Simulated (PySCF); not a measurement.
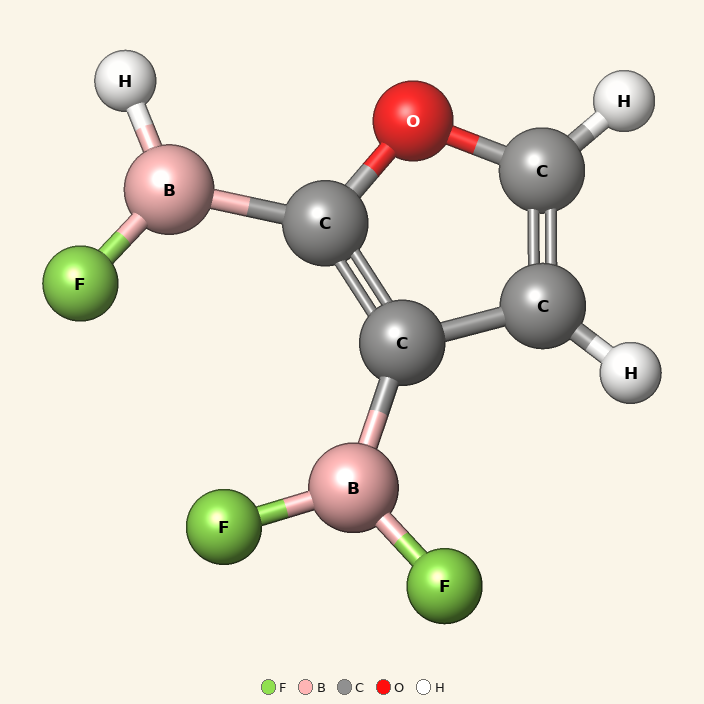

Computed geometry: GFN2-xTB optimisation. No frequency run is at hand to confirm it as a minimum. Properties computed with ωB97X-D/def2-SVPD, gas phase (PySCF 2.14.0). Excitations: vertical, linear response.

> What is the HOMO–LUMO gap?

8.83 eV.

> What is the HOMO energy (Kohn–Sham orbital)?

−9.42 eV.

> Give the lowest vertical singlet excitation at this level.

4.89 eV.

> Estimate the mean static polarisability.

74.9 bohr³.

The geometry is semi-empirical. Around B such bond lengths and angles can be off by a tenth of an ångström or more and by several degrees, and values that hang on the shape move with them.

Cost: the TDDFT wB97X-D/def2-SVPD run behind this (13 atoms in its input) took 68 s on one thread of Arm Neoverse V1, with a peak memory of 0.99 GiB. The host was shared with other jobs, which can slow a run.
